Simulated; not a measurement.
# ZrS₂: electron bands

A single layer of ZrS₂ with a hexagonal cell, 2.9 Å from its lowest to its highest nuclei; a = 3.653 Å in the plane. The plot shows bands taken from a PBE calculation by the program (a plane-wave cutoff of 420 eV and 6 × 6 × 1 k-points). Dots are the computed points. Zero is the top of the valence band.

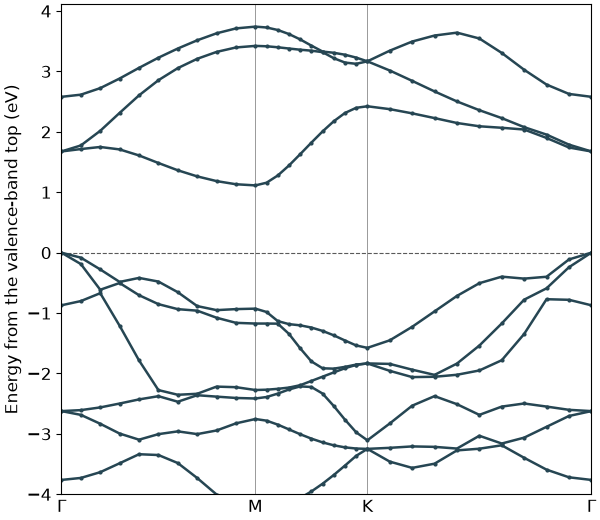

## Exercises

1. Where on the path does the valence band peak?
2. Where is the bottom of the conduction band?
3. Is the gap on this path direct, and how large is it?

## Answers

1. At Γ.
2. At M.
3. Indirect, 1.11 eV; the smallest vertical gap is 1.68 eV.

Gaps from PBE tend to fall short of measured ones, often by a third or more.

The run (SCF and bands, PBE, ZrS2, 3 atoms, k-mesh 6×6×1, cutoff 420 eV) took 2.4 s on 4 threads of Arm Neoverse V1, shared host.
